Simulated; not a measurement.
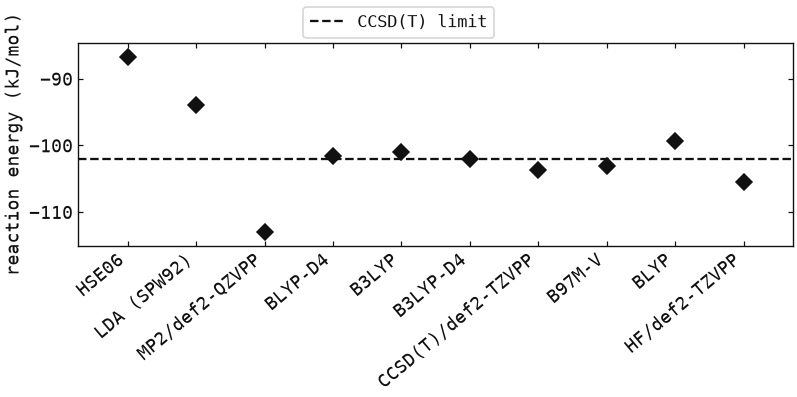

Electronic reaction energy of AlSiH₄Cl ([AlH2][SiH2]Cl) + CH₆N₂ (NCN) → CH₇AlN₂ (NC[NH][AlH2]) + SiH₃Cl ([SiH3]Cl) (SMILES in brackets) at several levels (functionals in def2-TZVPP unless a basis is named), isolated molecules at PBE0-D4 triple-zeta geometries, minima by their frequencies, no zero-point or thermal terms. The line is frozen-core CCSD(T) at the basis limit (MP2 extrapolated from triple and quadruple zeta, plus CCSD(T) less MP2 in a smaller set). No dispersion term is added to HSE06, B3LYP and BLYP. The distance of MP2/def2-QZVPP and CCSD(T)/def2-TZVPP to the limit includes basis error.

Question: Which level comes closest to the line (CCSD(T) limit), and which misses most?

Answer: Closest B3LYP-D4 (−102.1 kJ/mol), against −102.0 kJ/mol; farthest HSE06 (−86.8 kJ/mol).

Question: Give the values.

Answer:
```
             level  kJ/mol  less CCSD(T) limit
             HSE06   −86.8                15.2
       LDA (SPW92)   −93.9                 8.0
    MP2/def2-QZVPP  −113.0               −11.0
           BLYP-D4  −101.6                 0.4
             B3LYP  −100.9                 1.1
          B3LYP-D4  −102.1                −0.1
CCSD(T)/def2-TZVPP  −103.7                −1.8
            B97M-V  −103.2                −1.2
              BLYP   −99.4                 2.6
     HF/def2-TZVPP  −105.5                −3.5
     CCSD(T) limit  −102.0                 0.0
```

Caveats: one conformer of each flexible molecule.
